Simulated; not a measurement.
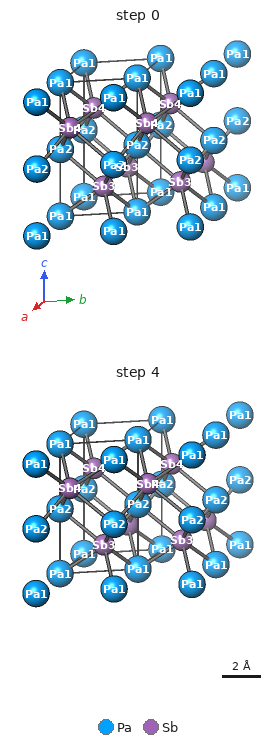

The structure of crystalline PaSb (built on the NiAs type) before (top) and after (bottom) a relaxation, at one scale.

The picture is a ball-and-stick view of the cell of the calculation, repeated 2 × 2 × 1 with one cell outlined, seen slightly off an axis.

These are results of DFT PBEsol, scalar-relativistic, plane waves, PAW, not measurements. (plane-wave cutoff 420 eV; k-point mesh 10 × 10 × 6; occupations gaussian; smearing width 0.05 eV; collinear spin; cell relaxed at fixed volume; force threshold 0.01 eV/Å; at most 40 steps)

> What changed between the two?

The energy falls by 1.9 meV per atom in 3 accepted moves (4 points after the start). All forces vanish by symmetry, so only the cell relaxes. Pressure: 0.11 GPa at the start and 0.51 GPa at the end. The SCF was repeated once at an unchanged geometry on a basis and grid sized afresh for the cell, which shifted the energy by less than 0.05 meV per atom at most. The atoms keep their places relative to the cell (all moves are under 0.005 Å). The drawn cell changes at constant volume: a = b 4.232 → 4.301 Å (+1.6 %), c 7.459 → 7.221 Å (−3.2 %). Among the angles between lasting bonds that change: Pa1–Sb3–Pa2 74.7° → 72.0°. The space group stays P6_3/mmc (No. 194). The program noted that the starting moments weren't kept. The run took roughly 3 core-minutes on a shared host.

Hardware used: 4 threads of Arm Neoverse V1. The machine was shared, and the program was a development build.
